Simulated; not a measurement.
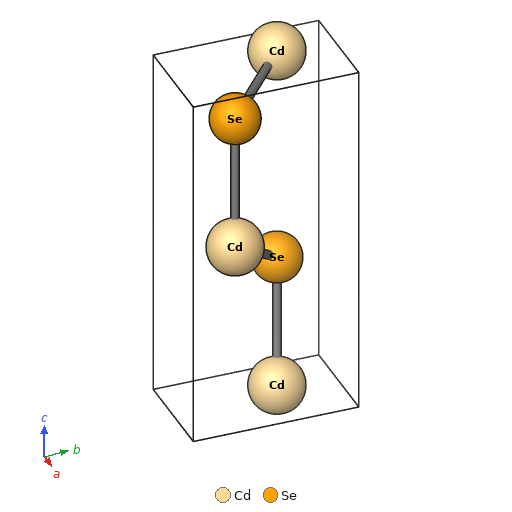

System: CdSe, space group P6_3mc (No. 186) (cell built by us, not taken from a database). The picture shows the cell.

Input file:
```
crystal:
  lattice:
    - [4.3407236653, 0.0, 0.0]
    - [-2.1703618326, 3.759176965, 0.0]
    - [0.0, 0.0, 6.864346603]
  atoms:
    - { symbol: Cd, position: [0.3333333333, 0.6666666667, -0.0041310522] }
    - { symbol: Cd, position: [0.6666666667, 0.3333333333, 0.4958689478] }
    - { symbol: Se, position: [0.3333333333, 0.6666666667, 0.3791310522] }
    - { symbol: Se, position: [0.6666666667, 0.3333333333, 0.8791310522] }
kpoints:
  mp_grid: { grid: [6, 6, 4] }
hamiltonian:
  xc: r2scan
scf:
  occupations: { method: fixed }
dielectric: {}
```

Launched with:
```bash
dft run input.yaml --threads 2 --pin off --max-ram 29491MiB --backend cpu --events-out ev --progress --plain --runs-dir out
```

How it was computed, with an electronic-structure code: Born effective charges by linear response at the zone centre, in units of the proton charge, Cartesian axes of the given cell; DFT, r2SCAN, plane waves, PAW. Level: r2SCAN, no spin polarisation.

- periodic directions: 3
- potentials: PAW
- wave cutoff: 500 eV
- k mesh: 6×6×4

Describe the result: the mean Born effective charge of each atom. The cases: Cd 1; Cd 2; Se 1; Se 2.

All are equal in size, 2.20 e, and the charges add up to 0.00 e. The diagonal components of each atom differ by at most 0.04 e. The Born charge xx, in e, is 2.185 for Cd 1, 2.185 for Cd 2, −2.185 for Se 1 and −2.185 for Se 2. The Born charge zz, in e, is 2.22 for Cd 1, 2.22 for Cd 2, −2.22 for Se 1 and −2.22 for Se 2.

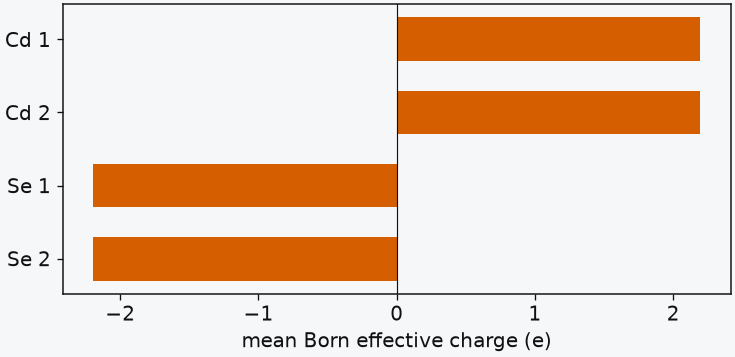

The run behind this (4 atoms in its input) took 3.6 min on 2 threads of AMD EPYC 7R13 (Zen 3), with a peak memory of 2.1 GiB. The host was shared with other jobs. The program was a development build.
